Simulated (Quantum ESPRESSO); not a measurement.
**Strain and the band edges of BeCdO2 (invented, CuAu-ordered zincblende type)**

What does a small strain do to the gap and valleys of BeCdO2 (invented, CuAu-ordered zincblende type)? The cell was relaxed beforehand at this level; its volume lies 6.6 % under that of the starting entry.

Program: Quantum ESPRESSO 7.5. Level of theory: DFT PBE, scalar-relativistic, plane waves, GBRV ultrasoft pseudopotentials. Results are calculated unless marked as measured.

## (1) The starting structure

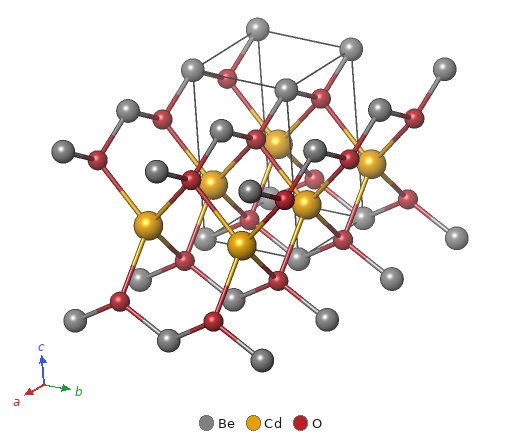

The starting structure, seen slightly off an axis (beryllium grey, cadmium orange, oxygen red). 3×2×1 cells are drawn. Some periodic images of atoms are drawn too.

Structure file:

```cif
data_structure
_symmetry_space_group_name_H-M 'P 1'
_symmetry_Int_Tables_number 1
_cell_length_a 3.0149
_cell_length_b 3.0149
_cell_length_c 4.8698
_cell_angle_alpha 90.000
_cell_angle_beta 90.000
_cell_angle_gamma 90.000
_cell_volume 44.27
loop_
_atom_site_label
_atom_site_type_symbol
_atom_site_fract_x
_atom_site_fract_y
_atom_site_fract_z
_atom_site_occupancy
Be1 Be 0.00000 0.00000 0.00000 1
Cd2 Cd 0.50000 0.50000 0.50000 1
O3 O 0.00000 0.50000 0.17134 1
O4 O 0.50000 0.00000 0.82866 1
```

## (2) Ground state

The self-consistent density of the unstrained cell, on which its band runs build.

Input file scf.in:

```
 &control
    calculation='scf',
    prefix='x',
    outdir='./tmp',
    pseudo_dir='./pseudo',
    tprnfor=.true.,
    tstress=.true.,
 /
 &system
    ibrav=0,
    nat=4,
    ntyp=3,
    ecutwfc=45.0,
    ecutrho=270.0,
    occupations='fixed',
    nbnd=16,
 /
 &electrons
    conv_thr=1.0d-12,
    mixing_beta=0.7,
    electron_maxstep=100,
 /
ATOMIC_SPECIES
 Be      9.0122  Be.upf
 Cd    112.4140  Cd.upf
 O      15.9990  O.upf
CELL_PARAMETERS angstrom
     3.014934969    0.000000000    0.000000000
     0.000000000    3.014934969    0.000000000
     0.000000000    0.000000000    4.869757661
ATOMIC_POSITIONS crystal
 Be     0.000000000   0.000000000   0.000000000
 Cd     0.500000000   0.500000000   0.500000000
 O      0.000000000   0.500000000   0.171344357
 O      0.500000000   0.000000000   0.828655643
K_POINTS automatic
 8 8 6 0 0 0
```

Run with:

```bash
OMP_NUM_THREADS=1 mpirun -n 4 pw.x -nk 4 -in scf.in > scf.out
```

Output:

```text
Program PWSCF v.7.5

     This program is part of the open-source Quantum ESPRESSO suite
     for quantum simulation of materials; please cite
         "P. Giannozzi et al., J. Phys.:Condens. Matter 21 395502 (2009);
         "P. Giannozzi et al., J. Phys.:Condens. Matter 29 465901 (2017);
         "P. Giannozzi et al., J. Chem. Phys. 152 154105 (2020);
     in publications or presentations arising from this work. More details at

     Message from routine setup:
[...]
Computing stress (Cartesian axis) and pressure

     negative rho (up, down):  2.226E-02 0.000E+00
          total   stress  (Ry/bohr**3)                   (kbar)     P=        3.00
   0.00002485  -0.00000000   0.00000000            3.66       -0.00        0.00
  -0.00000000   0.00002485   0.00000000           -0.00        3.66        0.00
   0.00000000   0.00000000   0.00001155            0.00        0.00        1.70

     Writing all to output data dir ./tmp/x.save/ :
     XML data file, charge density, pseudopotentials, collected wavefunctions

   JOB DONE.
[key lines of the parts left out:]
!    total energy              =    -207.76211688 Ry
convergence has been achieved in  14 iterations
```

Wall time 8.2 s (4 MPI ranks of Arm Neoverse V2, shared host); peak memory 0.09 GiB.

Numbers from this step:

* free energy: -2826.7476 eV
* energy per atom: -706.6869 eV
* volume per atom: 11.07 Å³
* pressure: 0.3007 GPa
* gap on the ground-state mesh: 0.8961 eV

At this level the gap is 0.90 eV on the k-mesh of the self-consistent run, which can miss the band edges.

## (3) Curvature at the band edges

The curvature is taken from levels at small steps around each extremum, in 13 directions and at two step lengths.

Input file bands.in:

```
 &control
  verbosity = 'high'
    calculation='bands',
    prefix='x',
    outdir='./tmp',
    pseudo_dir='./pseudo',
 /
 &system
  nbnd = 24
    ibrav=0,
    nat=4,
    ntyp=3,
    ecutwfc=45.0,
    ecutrho=270.0,
    occupations='fixed',
 /
 &electrons
  diago_full_acc = .true.
  diago_thr_init = 1.0d-9
    conv_thr=1.0d-12,
    mixing_beta=0.7,
    electron_maxstep=100,
 /
ATOMIC_SPECIES
 Be      9.0122  Be.upf
 Cd    112.4140  Cd.upf
 O      15.9990  O.upf
CELL_PARAMETERS angstrom
     3.014934969    0.000000000    0.000000000
     0.000000000    3.014934969    0.000000000
     0.000000000    0.000000000    4.869757661
ATOMIC_POSITIONS crystal
 Be     0.000000000   0.000000000   0.000000000
 Cd     0.500000000   0.500000000   0.500000000
 O      0.000000000   0.500000000   0.171344357
 O      0.500000000   0.000000000   0.828655643
K_POINTS crystal
 159
   0.000000000  0.000000000  0.000000000 1
   0.003838734  0.000000000  0.000000000 1
   0.000000000  0.003838734  0.000000000 1
   0.000000000  0.000000000  0.006200368 1
   0.002714395  0.002714395  0.000000000 1
   0.002714395 -0.002714395  0.000000000 1
   0.002714395  0.000000000  0.004384322 1
   0.002714395  0.000000000 -0.004384322 1
      [... 151 more points cut here ...]
```

Run with:

```bash
OMP_NUM_THREADS=1 mpirun -n 4 pw.x -nk 4 -in bands.in > bands.out
```

Output:

```text
[banner, memory and clock lines left out]
Program PWSCF v.7.5

     Atomic positions and unit cell read from directory:
     ./tmp/x.save/

     Message from routine setup:
     using ibrav=0 with symmetry is DISCOURAGED, use correct ibrav instead

     G-vector sticks info

     bravais-lattice index     =            0
     lattice parameter (alat)  =       5.6974  a.u.
     unit-cell volume          =     298.7169 (a.u.)^3
     number of atoms/cell      =            4
     number of atomic types    =            3
     number of electrons       =        28.00
[...]
18.6485  20.8884  21.0277  21.2172  21.2172  23.1493  23.1493  25.9635

          k = 0.0038 0.0000 0.0000 (  1511 PWs)   bands (ev):

[...]
k = 0.0000 0.0038 0.0000 (  1511 PWs)   bands (ev):

[...]
k = 0.0000 0.0000 0.0038 (  1515 PWs)   bands (ev):

[...]
[... levels at further points cut ...]
          k = 0.2640 0.2197-0.3317 (  1527 PWs)   bands (ev):

[...]
2.8493   4.0277   5.1372   5.6667   6.1195   7.5391  11.3045  15.5481
    17.2386  18.3470  18.7509  20.4296  21.9015  22.4280  25.5245  25.8232

     XML data file, pseudopotentials, collected wavefunctions
```

The job ended after 16 s (4 MPI ranks; peak memory 0.09 GiB).

Numbers from this step:

- gap: 0.8961 eV
- least direct gap at the extrema: 0.8961 eV

Principal masses from central differences at 0.008 and 0.03 1/Å; none where several bands meet, where no mass tensor could be fitted or where the gap at the point is too small for a parabola; 0.04 and 0.08 1/Å away from Γ, extrapolated to zero step, since the plane-wave count jumps with k. Band extrema:

```
      band             point      k1      k2    k3  valleys in the zone  degeneracy  E - E_VBM (eV)  direct gap there (eV)  m1 (m_e)  m2 (m_e)  m3 (m_e)  DOS mass of one valley (m_e)  conductivity mass (m_e)  non-parabolicity (1/eV)
conduction                 Γ       0       0     0                    1           1          0.8961                 0.8961     0.192     0.192     0.286                         0.219                    0.216                        -
   valence                 Γ       0       0     0                    1           2               0                 0.8961         -         -         -                             -                        -                        -
   valence  (0.24,0.24,-0.5)  0.2418  0.2419  -0.5                    4           1         -0.1595                  3.765      1.15      4.63      4.63                          2.91                      2.3                        -
```

The refined gap is 0.896 eV, within a few meV of the value on the ground-state mesh.

## (4) Ground state of the strained cell: uniform, +1 %

Uniform scaling of the cell gives the volume potentials and the stiffness against it.

The cell differs from the one that the last finished run ended in (a 3.015 → 3.045 Å, b 3.015 → 3.045 Å, c 4.870 → 4.918 Å).

Input file relax.in:

```
 &control
    calculation='relax',
    prefix='x',
    outdir='./tmp',
    pseudo_dir='./pseudo',
    tprnfor=.true.,
    tstress=.true.,
    forc_conv_thr=1.5d-04,
    etot_conv_thr=1.0d-06,
    nstep=40,
 /
 &system
    ibrav=0,
    nat=4,
    ntyp=3,
    ecutwfc=45.0,
    ecutrho=270.0,
    occupations='fixed',
    nbnd=16,
 /
 &electrons
    conv_thr=1.0d-10,
    mixing_beta=0.7,
    electron_maxstep=100,
 /
 &ions
 /
ATOMIC_SPECIES
 Be      9.0122  Be.upf
 Cd    112.4140  Cd.upf
 O      15.9990  O.upf
CELL_PARAMETERS angstrom
     3.045084319    0.000000000    0.000000000
     0.000000000    3.045084319    0.000000000
     0.000000000    0.000000000    4.918455238
ATOMIC_POSITIONS crystal
 Be     0.000000000   0.000000000   0.000000000
 Cd     0.500000000   0.500000000   0.500000000
 O      0.000000000   0.500000000   0.171344357
 O      0.500000000   0.000000000   0.828655643
K_POINTS automatic
 6 6 4 0 0 0
```

Run with:

```bash
OMP_NUM_THREADS=1 mpirun -n 4 pw.x -nk 4 -in relax.in > relax.out
```

Output:

```text
[banner, memory and clock lines left out]
Program PWSCF v.7.5

     Message from routine setup:
     using ibrav=0 with symmetry is DISCOURAGED, use correct ibrav instead

     G-vector sticks info

     bravais-lattice index     =            0
     lattice parameter (alat)  =       5.7544  a.u.
     unit-cell volume          =     307.7684 (a.u.)^3
     number of atoms/cell      =            4
     number of atomic types    =            3
     number of electrons       =        28.00
[...]
bfgs converged in   5 scf cycles and   4 bfgs steps
     (criteria: energy <  1.0E-06 Ry, force <  1.5E-04 Ry/Bohr)

     End of BFGS Geometry Optimization

     Final energy             =    -207.7610203860 Ry

     File ./tmp/x.bfgs deleted, as requested
Begin final coordinates

ATOMIC_POSITIONS (crystal)
[...]
O                0.0000000000        0.5000000000        0.1721948611
O                0.5000000000        0.0000000000        0.8278051389
End final coordinates

     XML data file, charge density, pseudopotentials, collected wavefunctions
[key lines of the parts left out:]
!    total energy              =    -207.76102039 Ry
convergence has been achieved in   1 iterations
```

It took 13 s on 4 MPI ranks; peak memory 0.18 GiB; 51 s of CPU time.

No atom moved by 0.005 Å in the relaxation.

A gap read on the k-mesh alone can miss the band edges.

## (5) Strained cell: uniform, +1 %

The levels at the band extrema in this cell.

Input file bands.in:

```
 &control
  verbosity = 'high'
    calculation='bands',
    prefix='x',
    outdir='./tmp',
    pseudo_dir='./pseudo',
 /
 &system
  nbnd = 22
    ibrav=0,
    nat=4,
    ntyp=3,
    ecutwfc=45.0,
    ecutrho=270.0,
    occupations='fixed',
 /
 &electrons
  diago_full_acc = .true.
  diago_thr_init = 1.0d-9
    conv_thr=1.0d-10,
    mixing_beta=0.7,
    electron_maxstep=100,
 /
 ATOMIC_SPECIES
 Be      9.0122  Be.upf
 Cd    112.4140  Cd.upf
 O      15.9990  O.upf
CELL_PARAMETERS angstrom
     3.045084319    0.000000000    0.000000000
     0.000000000    3.045084319    0.000000000
     0.000000000    0.000000000    4.918455238
ATOMIC_POSITIONS crystal
 Be     0.000000000   0.000000000   0.000000000
 Cd     0.500000000   0.500000000   0.500000000
 O      0.000000000   0.500000000   0.172194861
 O      0.500000000   0.000000000   0.827805139
K_POINTS crystal
 2
   0.000000000  0.000000000  0.000000000 1
   0.000000000  0.000000000  0.000000000 1
```

Run with:

```bash
OMP_NUM_THREADS=1 mpirun -n 4 pw.x -nk 4 -in bands.in > bands.out
```

Output:

```text
[banner, memory and clock lines left out]
Program PWSCF v.7.5

     Atomic positions and unit cell read from directory:
     ./tmp/x.save/

     Message from routine setup:
     using ibrav=0 with symmetry is DISCOURAGED, use correct ibrav instead

     Message from routine divide_et_impera:
     suboptimal parallelization: some nodes have no k-points

     G-vector sticks info

     bravais-lattice index     =            0
     lattice parameter (alat)  =       5.7544  a.u.
     unit-cell volume          =     307.7684 (a.u.)^3
     number of atoms/cell      =            4
[...]
ethr =  1.00E-09,  avg # of iterations = 35.0

     End of band structure calculation

          k = 0.0000 0.0000 0.0000 (  1571 PWs)   bands (ev):

   -90.5934 -10.3856  -9.1199  -0.4207  -0.0168   0.4886   0.4886   0.8117
     2.6966   4.5565   4.5565   5.7609   7.2941   7.2941   8.1353  13.5725
    17.9152  20.2550  20.4573  20.5899  20.5899  22.4146

          k = 0.0000 0.0000 0.0000 (  1571 PWs)   bands (ev):

   -90.5934 -10.3856  -9.1199  -0.4207  -0.0168   0.4886   0.4886   0.8117
     2.6966   4.5565   4.5565   5.7609   7.2941   7.2941   8.1353  13.5725
    17.9152  20.2550  20.4573  20.5899  20.5899  22.4146

     XML data file, pseudopotentials, collected wavefunctions
```

Run time: 1.4 s. Hardware: 4 MPI ranks; peak memory 0.18 GiB; 5.2 s of CPU time.

From the highest filled level of the list; bands 1 to 14 are filled. Levels at the listed points:

```
k1  k2  k3  band 12 (eV)  band 13 (eV)  band 14 (eV)  band 15 (eV)  band 16 (eV)  band 17 (eV)
 0   0   0        -1.533             0             0        0.8412         6.278         10.62
 0   0   0        -1.533             0             0        0.8412         6.278         10.62
```

## (6) Ground state of the strained cell: uniform, -1 %

The opposite sign, so that central differences cancel the even orders.

The cell differs from the one that the last finished run ended in (a 3.045 → 2.985 Å, b 3.045 → 2.985 Å, c 4.918 → 4.821 Å).

relax.in: that of step 4 with these lines changed.

```diff
@@ -32,5 +32,5 @@
 CELL_PARAMETERS angstrom
-     3.045084319    0.000000000    0.000000000
-     0.000000000    3.045084319    0.000000000
-     0.000000000    0.000000000    4.918455238
+     2.984785619    0.000000000    0.000000000
+     0.000000000    2.984785619    0.000000000
+     0.000000000    0.000000000    4.821060084
 ATOMIC_POSITIONS crystal
```

Run with:

```bash
OMP_NUM_THREADS=1 mpirun -n 4 pw.x -nk 4 -in relax.in > relax.out
```

Output:

```text
[banner, memory and clock lines left out]
Program PWSCF v.7.5

     Message from routine setup:
     using ibrav=0 with symmetry is DISCOURAGED, use correct ibrav instead

     G-vector sticks info

     bravais-lattice index     =            0
     lattice parameter (alat)  =       5.6404  a.u.
     unit-cell volume          =     289.8447 (a.u.)^3
     number of atoms/cell      =            4
     number of atomic types    =            3
     number of electrons       =        28.00
[...]
bfgs converged in   4 scf cycles and   3 bfgs steps
     (criteria: energy <  1.0E-06 Ry, force <  1.5E-04 Ry/Bohr)

     End of BFGS Geometry Optimization

     Final energy             =    -207.7604324612 Ry

     File ./tmp/x.bfgs deleted, as requested
Begin final coordinates

ATOMIC_POSITIONS (crystal)
[...]
O                0.0000000000        0.5000000000        0.1704932453
O                0.5000000000        0.0000000000        0.8295067547
End final coordinates

     XML data file, charge density, pseudopotentials, collected wavefunctions
[key lines of the parts left out:]
!    total energy              =    -207.76043246 Ry
convergence has been achieved in   7 iterations
```

Run time: 11 s. Hardware: 4 MPI ranks; peak memory 0.18 GiB.

Hardly anything moved in the relaxation; the energy changed by under 0.2 meV an atom.

## (7) Strained cell: uniform, -1 %

bands.in: that of step 5 with these lines changed.

```diff
@@ -28,5 +28,5 @@
 CELL_PARAMETERS angstrom
-     3.045084319    0.000000000    0.000000000
-     0.000000000    3.045084319    0.000000000
-     0.000000000    0.000000000    4.918455238
+     2.984785619    0.000000000    0.000000000
+     0.000000000    2.984785619    0.000000000
+     0.000000000    0.000000000    4.821060084
 ATOMIC_POSITIONS crystal
@@ -34,4 +34,4 @@
  Cd     0.500000000   0.500000000   0.500000000
- O      0.000000000   0.500000000   0.172194861
- O      0.500000000   0.000000000   0.827805139
+ O      0.000000000   0.500000000   0.170493245
+ O      0.500000000   0.000000000   0.829506755
 K_POINTS crystal
```

Run with:

```bash
OMP_NUM_THREADS=1 mpirun -n 4 pw.x -nk 4 -in bands.in > bands.out
```

Output:

```text
[banner, memory and clock lines left out]
Program PWSCF v.7.5

     Atomic positions and unit cell read from directory:
     ./tmp/x.save/

     Message from routine setup:
     using ibrav=0 with symmetry is DISCOURAGED, use correct ibrav instead

     Message from routine divide_et_impera:
     suboptimal parallelization: some nodes have no k-points

     G-vector sticks info

     bravais-lattice index     =            0
     lattice parameter (alat)  =       5.6404  a.u.
     unit-cell volume          =     289.8447 (a.u.)^3
     number of atoms/cell      =            4
[...]
ethr =  1.00E-09,  avg # of iterations = 35.0

     End of band structure calculation

          k = 0.0000 0.0000 0.0000 (  1491 PWs)   bands (ev):

   -89.4932  -9.9332  -8.4989   0.2230   0.6061   1.2212   1.2212   1.6213
     3.3138   5.1466   5.1466   6.4450   8.1354   8.1354   9.0845  14.6309
    19.4091  21.5444  21.6213  21.8651  21.8651  23.9110

          k = 0.0000 0.0000 0.0000 (  1491 PWs)   bands (ev):

   -89.4932  -9.9332  -8.4989   0.2230   0.6061   1.2212   1.2212   1.6213
     3.3138   5.1466   5.1466   6.4450   8.1354   8.1354   9.0845  14.6309
    19.4091  21.5444  21.6213  21.8651  21.8651  23.9110

     XML data file, pseudopotentials, collected wavefunctions
```

Wall time 1.4 s (4 MPI ranks); peak memory 0.18 GiB; 5.1 s of CPU time.

From the highest filled level of the list; bands 1 to 14 are filled. Levels at the listed points:

```
k1  k2  k3  band 12 (eV)  band 13 (eV)  band 14 (eV)  band 15 (eV)  band 16 (eV)  band 17 (eV)
 0   0   0         -1.69             0             0        0.9492         6.496         11.27
 0   0   0         -1.69             0             0        0.9492         6.496         11.27
```

## (8) Ground state of the strained cell: along x, +1 %

A stretch along x gives the potentials and stresses for that axis.

The cell differs from the one that the last finished run ended in (a 2.985 → 3.045 Å, b 2.985 → 3.015 Å, c 4.821 → 4.870 Å).

relax.in: that of step 6 with these lines changed.

```diff
@@ -32,5 +32,5 @@
 CELL_PARAMETERS angstrom
-     2.984785619    0.000000000    0.000000000
-     0.000000000    2.984785619    0.000000000
-     0.000000000    0.000000000    4.821060084
+     3.045084319    0.000000000    0.000000000
+     0.000000000    3.014934969    0.000000000
+     0.000000000    0.000000000    4.869757661
 ATOMIC_POSITIONS crystal
```

Run with:

```bash
OMP_NUM_THREADS=1 mpirun -n 4 pw.x -nk 4 -in relax.in > relax.out
```

Output:

```text
[banner, memory and clock lines left out]
Program PWSCF v.7.5

     Message from routine setup:
     using ibrav=0 with symmetry is DISCOURAGED, use correct ibrav instead

     G-vector sticks info

     bravais-lattice index     =            0
     lattice parameter (alat)  =       5.7544  a.u.
     unit-cell volume          =     301.7041 (a.u.)^3
     number of atoms/cell      =            4
     number of atomic types    =            3
     number of electrons       =        28.00
[...]
bfgs converged in   4 scf cycles and   3 bfgs steps
     (criteria: energy <  1.0E-06 Ry, force <  1.5E-04 Ry/Bohr)

     End of BFGS Geometry Optimization

     Final energy             =    -207.7618898919 Ry

     File ./tmp/x.bfgs deleted, as requested
Begin final coordinates

ATOMIC_POSITIONS (crystal)
[...]
O                0.0000000000        0.5000000000        0.1718021441
O                0.5000000000        0.0000000000        0.8290026033
End final coordinates

     XML data file, charge density, pseudopotentials, collected wavefunctions
[key lines of the parts left out:]
!    total energy              =    -207.76188989 Ry
convergence has been achieved in   7 iterations
```

Run time: 17 s. Hardware: 4 MPI ranks; peak memory 0.18 GiB.

No atom moved by 0.005 Å in the relaxation.

(Continued in part 2 of 2.)

[Launcher and loader lines and one remark on files are left out of these logs.]

[Logs are printed without paths, hosts, clocks, repeated set-up lines and the standing remarks that a program may print on its own settings, such as how far it seeks lower states.]

[Hosts, paths, dates, database ids (printed as entryN), source tags and the programs' standing remarks are cut or masked in the printed files.]
